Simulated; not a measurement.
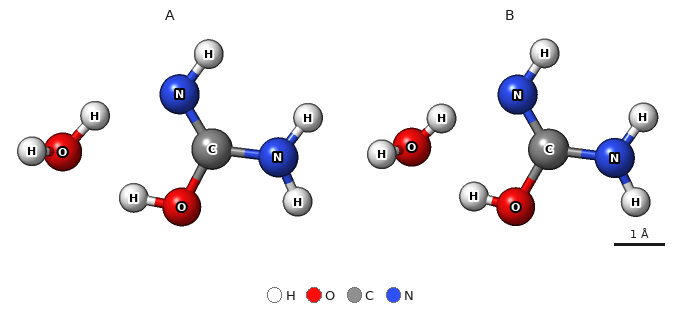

Two geometries of CH6N2O2 (started from a transition state, displaced along its imaginary mode), drawn at one scale. One is the start of a relaxation, the other its converged end. Style: ball-and-stick. Shown face on.

Method: RKS PBE0-D4/def2-TZVP. Settings: force threshold 0.005 eV/Å; at most 200 steps.

Question: Which one is relaxed?

Answer: Structure A is the relaxed one. The largest moves after the best rigid fit, 0.21 Å, are those of O and H atoms. By element the largest moves are H 0.21 Å, O 0.21 Å, N 0.07 Å, C 0.07 Å. Near-neighbour distances that change, for instance: H–O 0.855 → 0.992 Å, H–O 0.875 → 0.993 Å, C–O 1.344 → 1.327 Å, C–N 1.268 → 1.282 Å. Bond angles that change, for instance: H–O–H 111.0° → 106.3°, C–N–H 116.7° → 113.0°, C–N–H 119.3° → 116.3°. Over 9 accepted moves (10 points after the start) the energy falls by 1.192 eV. Largest force component: 7.6 eV/Å at the start, 0.0047 eV/Å at the end. The line search rejected the trial step at point 8 of the run, counted from 0. The run took about 100 core-seconds on a shared host.
